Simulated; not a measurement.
# Electron–phonon scattering in AlCu in the L11 ordering, part 3 of 5

Each step names its level of theory.

So far. Step 3 (Tight relaxation): The largest force is now zero by symmetry and the largest stress component 0.0084 GPa, small enough for phonons. Step 4 (Phonons: q 2×2×2, k 6×6×6): Among the solved wavevectors the lowest mode, translations apart, is 95.3 cm⁻¹, so these are real on this k mesh.

The structure was built from a prototype and need not be the compound's stable phase.

**5. Electron–phonon run: q 2×2×2, k 6×6×6, scattering 12×12×12**

Level of this step: DFT PBE, scalar-relativistic, plane waves, PAW.

The cheapest meshes give a first estimate and the cost of a run.

Contents of input.yaml:

```yaml
crystal:
  lattice:
    - [3.6864419633, 1.7177202726, 1.7177202726]
    - [1.7177202726, 3.6864419633, 1.7177202726]
    - [1.7177202726, 1.7177202726, 3.6864419633]
  atoms:
    - { symbol: Al, position: [0.0, 0.0, 0.0] }
    - { symbol: Cu, position: [0.5, 0.5, 0.5] }
kpoints:
  mp_grid: { grid: [6, 6, 6] }
hamiltonian:
  xc: pbe
scf:
  occupations: { method: methfessel_paxton, width: 0.2 }
output:
  eigenvalues: true
phonons:
  method: dfpt
  qmesh: [2, 2, 2]
  temperatures: { t_max: 1000, t_step: 50 }
  qpath:
    path:
      - [[0.0, 0.0, 0.0], [0.5, 0.5, 0.5], [0.80786164, 0.19213836, 0.5]]
      - [[0.5, -0.19213836, 0.19213836], [0.5, 0.0, 0.0], [0.0, 0.0, 0.0], [0.34606918, -0.34606918, 0.0]]
      - [[0.65393082, 0.0, 0.34606918], [0.5, 0.0, 0.5], [0.0, 0.0, 0.0]]
    npoints: 10
  electrical_resistivity:
    mesh: [12, 12, 12]
    temperatures: [20.0, 50.0, 77.0, 100.0, 150.0, 200.0, 300.0, 400.0, 600.0, 800.0]
  electron_occupations: "off"
```

Launch:

```sh
dft run input.yaml --threads 4 --pin off --max-ram 8192MiB --backend cpu --events-out ev --progress --plain --runs-dir out
```

Numbers of over 12 decimals in the logs are rounded to 6 here.

What it wrote:

```text
[...]
Crystal: 2 atoms, lattice volume = 27.603 Å³
Basis set: ecut = 420 eV, 541 PW (Γ), exchange–correlation on 60×60×60 points (8 copies of the dense FFT grid, shifted against one another)
Bands: 15, of which v1, the nominal top of the filled ones, is band 11 counted from 1 (10 counted from 0)
Symmetry: 12 space group operations
k-points: 32 of 216
[...]
SCF iter   1: F=—  HF=-7162.851621 eV  |F-HF|=—  |Δ(HF+E_count)|=         —  Δρ=3.68e-3  dr2=5.27e-3  ethr=1.77e-3  ⟨swp⟩=4.1  Hψ=2146  notcnv=0
[...]
SCF iter   8: F=-7162.850347 eV  HF=-7162.850347 eV  |F-HF|=9.09e-12  |Δ(HF+E_count)|=  3.59e-10  S|Δr|=    0.00e0  Δρ=1.49e-7  dr2=5.15e-12  ethr=1.00e-12  ⟨swp⟩=4.3  Hψ=2391  notcnv=0
SCF 1 converged in 8 iterations: F = -7162.850347 eV  dr2 = 5.15e-12
[...]
SCF iter   2: F=-7162.850347 eV  HF=-7162.850347 eV  |F-HF|=9.09e-13  |Δ(HF+E_count)|=  1.71e-10  S|Δr|=    0.00e0  Δρ=5.48e-8  dr2=3.59e-13  ethr=1.00e-12  ⟨swp⟩=5.6  Hψ=1900  notcnv=0
SCF 2 converged in 2 iterations: F = -7162.850347 eV  dr2 = 3.59e-13
[...]
SCF iter   1: F=—  HF=-7162.851621 eV  |F-HF|=—  |Δ(HF+E_count)|=         —  Δρ=3.68e-3  dr2=5.27e-3  ethr=1.77e-3  ⟨swp⟩=4.1  Hψ=2146  notcnv=0
[...]
SCF iter   8: F=-7162.850347 eV  HF=-7162.850347 eV  |F-HF|=7.28e-12  |Δ(HF+E_count)|=  3.59e-10  S|Δr|=    0.00e0  Δρ=1.49e-7  dr2=5.17e-12  ethr=1.00e-12  ⟨swp⟩=2.0  Hψ=1464  notcnv=0
SCF 3 converged in 8 iterations: F = -7162.850347 eV  dr2 = 5.17e-12
[...]
SCF converged after 8 iterations
[...]
Free energy (F): -7162.850347 eV
[...]
Internal energy: -7162.846952 eV  (E = F + TS)
E sigma→0 (E₀):  -7162.849499 eV
Entropy (-TS):   -0.003395 eV (-1.698 meV/atom)
Fermi energy:    11.976197 eV
[...]
--- Band table (eV; the first three rows and the last of 32) ---
  k-point 0: bands = [... 7 lower, 8.6900, 9.0134, 9.0134, 9.5145, 12.6593, 25.4865, 25.4865, 25.4983]
  k-point 1: bands = [... 7 lower, 8.5770, 8.8815, 8.9712, 10.5823, 13.3483, 19.5531, 22.8452, 23.8930]
  k-point 2: bands = [... 7 lower, 8.5891, 8.8404, 9.3451, 12.0104, 13.3844, 16.2826, 18.8037, 21.4083]
  k-point 31: bands = [... 7 lower, 8.6879, 8.6879, 9.0379, 9.0379, 20.0012, 22.7238, 24.5042, 24.5042]
[...]
ASR residual: 7.605e-5 → 0.000e0 eV/Å²; symmetrization residual: 2.119e-7 eV/Å²
  ASR residual per site (eV/Å²): 2.05e-5 7.61e-5
  Γ frequencies (cm⁻¹): 0.00 0.00 0.00 169.38 169.38 292.93
--- Phonons (arbitrary-q DFPT): 4 irreducible q on the 2×2×2 mesh ---
[...]
interpolated dispersion: 73 rows × 6 modes
[...]
--- Electrical resistivity: potentials and phonons of a 2×2×2 supercell ---
  scattering by harmonic phonons alone, with no dipole-dipole term; scattering by other electrons, impurities, surfaces and spin disorder is left out, and so is spin–orbit coupling
  the resistivity is that of a variational response, whose dependence on the energy is improved iteratively
  at the Fermi level of each mesh (of a tensor a third of its trace):
           mesh   spin    states/(eV spin)  plasma energy (eV)         λ      λ_tr    ħω_log (meV)
       12×12×12                     0.3140              8.2455    0.2907    0.3078          19.286
          6×6×6                     0.2960              7.8100    0.2688    0.2942          18.881
          3×3×3                     0.3010              8.1853    0.2719    0.3175          18.978
  resistivity on the deck's mesh, µΩ·cm:
     T (K)       trace/3  mesh converged            xx            yy            zz    lowest order   relaxation time
     20.00     8.0702e-3              no     8.0702e-3     8.0702e-3     8.0702e-3       1.6324e-2         9.0515e-3
     50.00     2.2944e-1              no     2.2944e-1     2.2944e-1     2.2944e-1       2.9286e-1         2.1029e-1
     77.00     6.4384e-1              no     6.4384e-1     6.4384e-1     6.4384e-1       7.2647e-1         5.7812e-1
    100.00      1.0785e0              no      1.0785e0      1.0785e0      1.0785e0        1.1655e0         9.7946e-1
    150.00      2.1118e0              no      2.1118e0      2.1118e0      2.1118e0        2.1873e0          1.9664e0
    200.00      3.1437e0              no      3.1437e0      3.1437e0      3.1437e0        3.2077e0          2.9656e0
    300.00      5.1240e0              no      5.1240e0      5.1240e0      5.1240e0        5.1852e0          4.8824e0
    400.00      7.0356e0              no      7.0356e0      7.0356e0      7.0356e0        7.1070e0          6.7269e0
    600.00      1.0780e1              no      1.0780e1      1.0780e1      1.0780e1        1.0882e1          1.0331e1
    800.00      1.4493e1              no      1.4493e1      1.4493e1      1.4493e1        1.4632e1          1.3900e1
  mean free path at 20 K (of a tensor a third of its trace): 13977 nm by what each carries, 10361 by the Fermi surface alone
[...]
the resistivity times a path that all electrons share, by the Fermi surface of the deck's mesh alone (a third of the trace): 8.346e-16 Ω·m²
  not converged in the mesh (λ; λ_tr; the resistivity at 20 K by 23.95 %; the resistivity at 50 K by 17.15 %; the resistivity at 77 K by 16.07 %; the resistivity at 100 K by 15.09 %; the resistivity at 150 K by 13.90 %; the resistivity at 200 K by 13.28 %; the resistivity at 300 K by 12.68 %; the resistivity at 400 K by 12.58 %; the resistivity at 600 K by 12.99 %; the resistivity at 800 K by 13.48 %): between neighb [...]
  vibrations of 8 cells: unjudged by the run; compare a larger repeat
  the changes of the potential over all sites missed a rigid shift's by 0.00 % (the site terms' by 0.04 %)
  between the force constants' wavevectors the phonons are obtained by Fourier interpolation alone: phonons.electron_occupations is off
```

It took 48 s on 4 threads of Arm Neoverse V2, shared host; peak memory 0.59 GiB.

This step gave:

```yaml
resistivity_at_300_k: 5.124 μΩ cm, mean of the axes
coupling_constant_lambda: 0.2907
density_of_states_at_the_fermi_level: 0.314 states/eV a spin and cell
log_mean_phonon_energy_omega_log: 19.29 meV
transport_coupling_constant_lambda_tr: 0.3078, 0.3078, 0.3078 (xx, yy, zz)
drude_plasma_energy: 8.245, 8.245, 8.245 eV (xx, yy, zz)
resistivity_times_mean_free_path: 8.346, 8.346, 8.346 × 10⁻¹⁶ Ω m² (xx, yy, zz)
second_moment_phonon_energy_omega: 24.66 meV, from the broadened α²F curve
coupling_lambda_by_branch: 0.0704, 0.0497, 0.0253, 0.0271, 0.0536, 0.0647 (branches by rank of frequency)
```

Solved on the 2×2×2 mesh alone; all other wavevectors are interpolated. Phonon branches along the path, in cm⁻¹:

| point | branch 1 | branch 2 | branch 3 | branch 4 | branch 5 | branch 6 |
| --- | --- | --- | --- | --- | --- | --- |
| Γ | 0 | 0 | 0 | 169 | 169 | 293 |
| T | 95 | 95 | 148 | 148 | 169 | 256 |
| H2 | 108 | 128 | 151 | 256 | 275 | 290 |
| jump to H0 | 108 | 128 | 151 | 256 | 275 | 290 |
| L | 98 | 146 | 156 | 216 | 256 | 304 |
| Γ | 0 | 0 | 0 | 169 | 169 | 293 |
| S0 | 108 | 131 | 150 | 262 | 272 | 288 |
| jump to S2 | 108 | 131 | 150 | 262 | 272 | 288 |
| F | 105 | 108 | 145 | 221 | 267 | 318 |
| Γ | 0 | 0 | 0 | 169 | 169 | 293 |

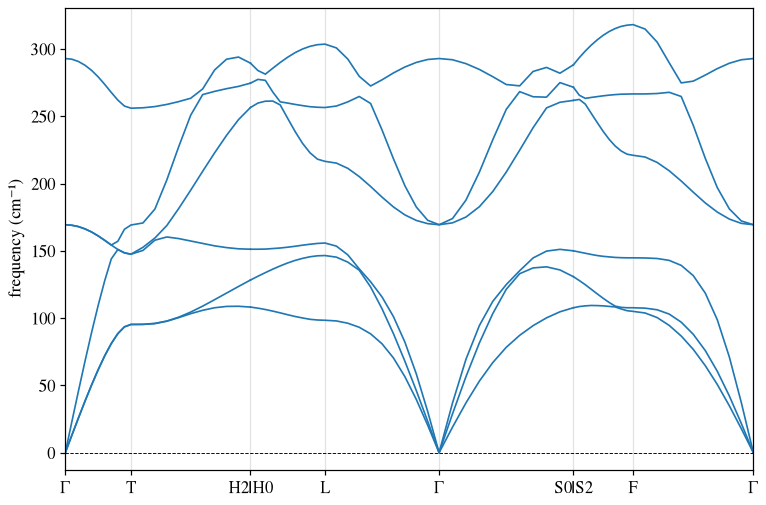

Phonon branches along the path.

The Eliashberg function α²F has structure finer than the step of the table below, so its rows give means over 2 meV, whole bins alone (the curve runs from 0.154 to 39.3 meV). Peaks (meV: height): α²F 12.8: 0.200, 18.6: 0.104, 32.8: 0.499, 34.0: 0.261, 35.9: 0.290; α²F tr 12.8: 0.257, 18.6: 0.128, 32.8: 0.477, 34.0: 0.221, 35.9: 0.251.

The Eliashberg function α²F by phonon energy; means over each step:

| phonon energy (meV) | α²F | α²F tr |
| --- | --- | --- |
| 2 | 2.6e-4 | 1.7e-4 |
| 4 | 0.00373 | 0.00260 |
| 6 | 0.0111 | 0.0107 |
| 8 | 0.0248 | 0.0283 |
| 10 | 0.0507 | 0.0639 |
| 12 | 0.146 | 0.189 |
| 14 | 0.0802 | 0.101 |
| 16 | 0.0553 | 0.0645 |
| 18 | 0.0617 | 0.0733 |
| 20 | 0.0189 | 0.0219 |
| 22 | 0.0172 | 0.0176 |
| 24 | 0.0364 | 0.0378 |
| 26 | 0.0656 | 0.0705 |
| 28 | 0.0901 | 0.0896 |
| 30 | 0.0980 | 0.0949 |
| 32 | 0.258 | 0.236 |
| 34 | 0.218 | 0.183 |
| 36 | 0.250 | 0.210 |
| 38 | 0.129 | 0.0978 |

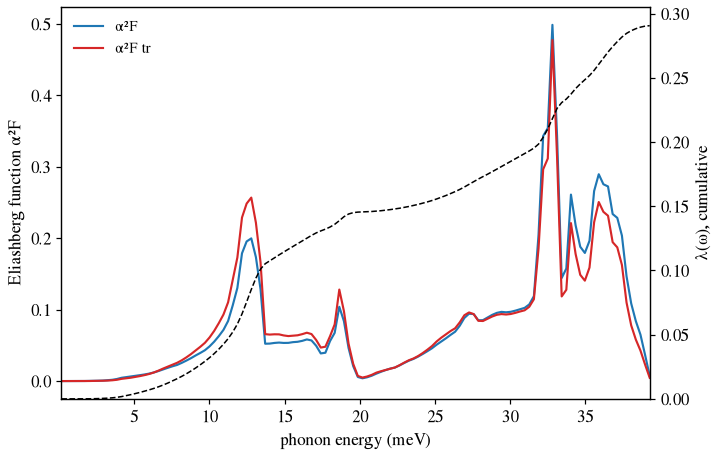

Eliashberg function α²F, plotted against phonon energy. The dashed line is the running λ.

Phonon-limited, linearised Boltzmann equation on a 12x12x12 mesh. Table of resistivity, along x by temperature:

| temperature (K) | resistivity, along x (μΩ cm) |
| --- | --- |
| 20 | 0.00807 |
| 50 | 0.229 |
| 77 | 0.644 |
| 100 | 1.08 |
| 150 | 2.11 |
| 200 | 3.14 |
| 300 | 5.12 |
| 400 | 7.04 |
| 600 | 10.8 |
| 800 | 14.5 |

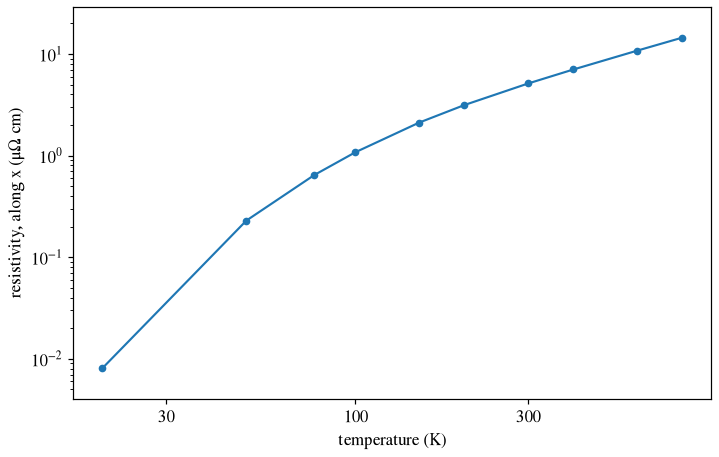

Resistivity, along x, plotted against temperature.

The crystal's axes do not lie along x, y and z, so these columns mix them; the principal values at 300 K are 4.82, 4.82 and 5.74 μΩ cm. Resistivity, by row:

| T (K) | ρ_xx (μΩ cm) | ρ_yy | ρ_zz | ρ by Ziman's lowest order, mean | ρ by relaxation times, mean | within 2 % of the coarser mesh |
| --- | --- | --- | --- | --- | --- | --- |
| 20 | 0.00807 | 0.00807 | 0.00807 | 0.01632 | 0.009052 | no |
| 50 | 0.2294 | 0.2294 | 0.2294 | 0.2929 | 0.2103 | no |
| 77 | 0.6438 | 0.6438 | 0.6438 | 0.7265 | 0.5781 | no |
| 100 | 1.079 | 1.079 | 1.079 | 1.166 | 0.9795 | no |
| 150 | 2.112 | 2.112 | 2.112 | 2.187 | 1.966 | no |
| 200 | 3.144 | 3.144 | 3.144 | 3.208 | 2.966 | no |
| 300 | 5.124 | 5.124 | 5.124 | 5.185 | 4.882 | no |
| 400 | 7.036 | 7.036 | 7.036 | 7.107 | 6.727 | no |
| 600 | 10.78 | 10.78 | 10.78 | 10.88 | 10.33 | no |
| 800 | 14.49 | 14.49 | 14.49 | 14.63 | 13.9 | no |

Some points of the scattering mesh along the symmetry lines, up to three branches each (those of largest λ), at most 39 rows; the frequencies are those of the scattering step, which can differ from the solved and plainly interpolated ones; single rows converge slowly. Mode couplings:

| q1 | q2 | q3 | branch | ħω (meV) | λ_q | half width (meV) |
| --- | --- | --- | --- | --- | --- | --- |
| 0.1667 | 0.1667 | 0.1667 | 1 | 5.25 | 0.163 | 0.00443 |
| 0.1667 | 0.1667 | 0.1667 | 2 | 5.25 | 0.163 | 0.00443 |
| 0.1667 | 0.1667 | 0.1667 | 3 | 9.33 | 0.021 | 0.00181 |
| 0.3333 | 0.3333 | 0.3333 | 1 | 9.7 | 0.119 | 0.011 |
| 0.3333 | 0.3333 | 0.3333 | 2 | 9.7 | 0.119 | 0.011 |
| 0.3333 | 0.3333 | 0.3333 | 6 | 33.44 | 0.0271 | 0.0299 |
| 0.5 | 0 | 0 | 1 | 12.2 | 0.0911 | 0.0134 |
| 0.5 | 0 | 0 | 5 | 31.8 | 0.03 | 0.03 |
| 0.5 | 0 | 0 | 6 | 37.64 | 0.0969 | 0.135 |
| 0.3333 | 0 | 0 | 1 | 11.38 | 0.095 | 0.0121 |
| 0.3333 | 0 | 0 | 5 | 32.92 | 0.0816 | 0.0873 |
| 0.3333 | 0 | 0 | 6 | 34.11 | 0.082 | 0.0942 |
| 0.1667 | 0 | 0 | 1 | 7.63 | 0.228 | 0.0131 |
| 0.1667 | 0 | 0 | 2 | 9.3 | 0.0953 | 0.00813 |
| 0.1667 | 0 | 0 | 3 | 11.04 | 0.0883 | 0.0106 |
| 0.3333 | 0 | 0.3333 | 1 | 11.44 | 0.054 | 0.00697 |
| 0.3333 | 0 | 0.3333 | 5 | 33.22 | 0.0609 | 0.0663 |
| 0.3333 | 0 | 0.3333 | 6 | 35.2 | 0.0571 | 0.0698 |
| 0.1667 | 0 | 0.1667 | 1 | 6.89 | 0.207 | 0.00968 |
| 0.1667 | 0 | 0.1667 | 2 | 8.18 | 0.136 | 0.00897 |
| 0.1667 | 0 | 0.1667 | 5 | 25.26 | 0.091 | 0.0573 |

Largest shares of lambda; single rows converge slowly. Strongest modes:

| q1 | q2 | q3 | star | branch | ħω (meV) | λ_q | half width (meV) |
| --- | --- | --- | --- | --- | --- | --- | --- |
| 0 | 0.08333 | 0.08333 | 6 | 1 | 3.634 | 0.4371 | 0.005693 |
| 0 | 0.08333 | 0.1667 | 12 | 1 | 6.233 | 0.189 | 0.007244 |
| 0 | 0 | 0.08333 | 6 | 1 | 4.144 | 0.3658 | 0.006198 |
| 0.08333 | 0.1667 | 0.25 | 12 | 1 | 7.69 | 0.156 | 0.0091 |
| 0 | 0.08333 | 0.1667 | 12 | 2 | 8.207 | 0.1514 | 0.01006 |
| 0 | 0.08333 | -0.1667 | 12 | 1 | 8.161 | 0.1461 | 0.009603 |
| 0 | 0.08333 | 0.25 | 12 | 1 | 9.105 | 0.1406 | 0.0115 |
| 0.08333 | 0.1667 | -0.08333 | 12 | 1 | 7.995 | 0.136 | 0.008574 |

300 K. The cumulative share of the conductivity, along x by mean free path:

| mean free path (nm) | cumulative share of the conductivity, along x |
| --- | --- |
| 5.62 | 0.00203 |
| 6.31 | 0.00696 |
| 7.08 | 0.0110 |
| 7.94 | 0.0199 |
| 8.91 | 0.0330 |
| 10 | 0.0593 |
| 11.2 | 0.0928 |
| 12.6 | 0.133 |
| 14.1 | 0.199 |
| 15.8 | 0.368 |
| 17.8 | 0.588 |
| 19.9 | 0.782 |
| 22.4 | 0.906 |
| 25.1 | 0.982 |

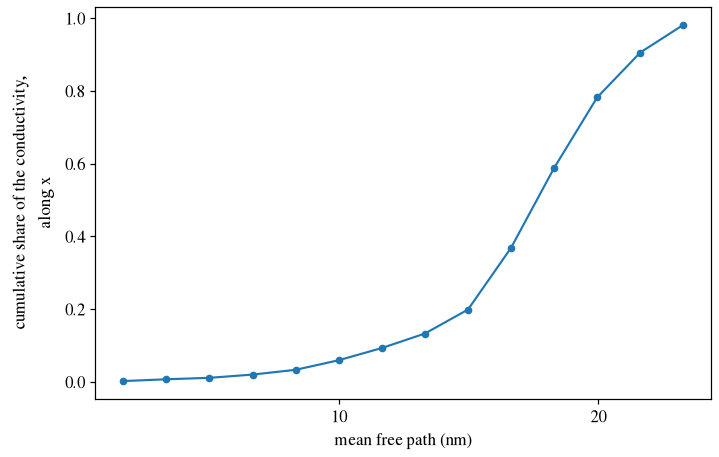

Cumulative share of the conductivity, along x against mean free path.

Resistivity by mesh:

| mesh | T (K) | mean rho (μΩ cm) |
| --- | --- | --- |
| 12x12x12 | 20 | 0.00807 |
| 12x12x12 | 300 | 5.124 |
| 12x12x12 | 800 | 14.49 |
| 6x6x6 | 20 | 0.00676 |
| 6x6x6 | 300 | 5.436 |
| 6x6x6 | 800 | 15.25 |
| 3x3x3 | 20 | 0.002804 |
| 3x3x3 | 300 | 5.32 |
| 3x3x3 | 800 | 14.96 |

Harmonic. Thermo, by row:

| T (K) | F_vib (meV/atom) | S (J/mol-atom/K) | C_V (J/mol-atom/K) |
| --- | --- | --- | --- |
| 0 | 34.07 | 0 | 0 |
| 50 | 33.74 | 2.496 | 6.061 |
| 100 | 30.65 | 9.584 | 14.64 |
| 150 | 23.86 | 16.47 | 19.09 |
| 200 | 13.77 | 22.3 | 21.31 |
| 250 | 0.91 | 27.2 | 22.5 |
| 300 | -14.29 | 31.36 | 23.2 |
| 350 | -31.5 | 34.98 | 23.64 |
| 400 | -50.47 | 38.15 | 23.93 |
| 450 | -70.99 | 40.98 | 24.14 |
| 500 | -92.9 | 43.53 | 24.29 |
| 550 | -116.1 | 45.86 | 24.4 |
| 600 | -140.4 | 47.98 | 24.48 |
| 650 | -165.8 | 49.95 | 24.55 |
| 700 | -192.1 | 51.77 | 24.6 |
| 750 | -219.4 | 53.47 | 24.65 |
| 800 | -247.5 | 55.06 | 24.68 |
| 850 | -276.4 | 56.55 | 24.71 |
| 900 | -306.1 | 57.97 | 24.74 |
| 950 | -336.5 | 59.31 | 24.76 |
| 1000 | -367.6 | 60.58 | 24.78 |

The modes has structure finer than the step of the table below, so its rows give means over 20 cm⁻¹, whole bins alone (the curve runs from -10 to 337 cm⁻¹). Peaks (cm⁻¹: height): Al 219.1: 0.0215, 264.9: 0.0693; Cu 103.4: 0.0658, 149.2: 0.0564, 264.9: 0.0088.

Phonopy on the run's constants, 21x21x21 mesh, Gaussian sigma 2.5 cm⁻¹. Modes against wavenumber; means over each step; values in 1/cm⁻¹/cell:

| wavenumber (cm⁻¹) | Al | Cu |
| --- | --- | --- |
| 0 | 5.2e-6 | 1.3e-5 |
| 20 | 1.1e-4 | 2.7e-4 |
| 40 | 4.0e-4 | 0.00115 |
| 60 | 9.4e-4 | 0.00351 |
| 80 | 0.00173 | 0.0112 |
| 100 | 0.00389 | 0.0476 |
| 120 | 0.00194 | 0.0227 |
| 140 | 0.00166 | 0.0354 |
| 160 | 0.00383 | 0.0174 |
| 180 | 0.00849 | 0.00147 |
| 200 | 0.0122 | 9.6e-4 |
| 220 | 0.0187 | 7.9e-4 |
| 240 | 0.0126 | 3.7e-4 |
| 260 | 0.0404 | 0.00399 |
| 280 | 0.0234 | 0.00277 |
| 300 | 0.0174 | 4.6e-4 |
| 320 | 0.00223 | 6.2e-5 |

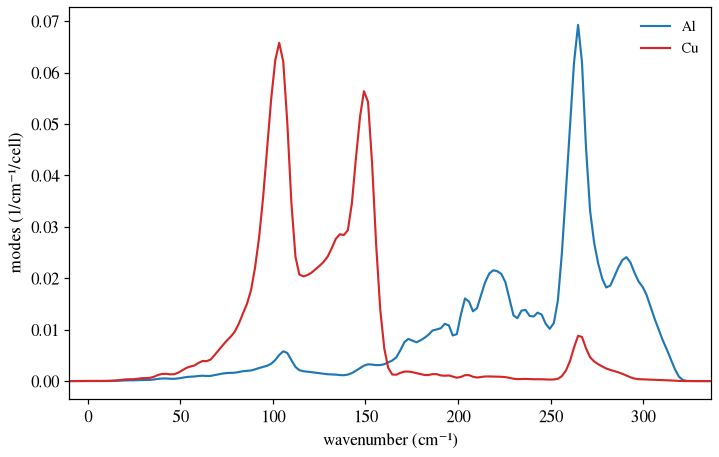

Modes against wavenumber.

The crystal's axes are tilted against x, y and z, so components by x, y and z mix them. By its own test the run is not converged in the mesh. λ = 0.291 and 5.12 μΩ cm at 300 K. The run's own test puts 13 % between its two finest meshes on the component of the resistivity at 300 K that moves most, so it is not converged.

(Continued in part 4 of 5.)

[Logs are printed without paths, hosts, clocks, repeated set-up lines and the standing remarks that a program may print on its own settings, such as how far it seeks lower states.]

[Hosts, paths, dates, database ids (printed as entryN), source tags and the programs' standing remarks are cut or masked in the printed files.]
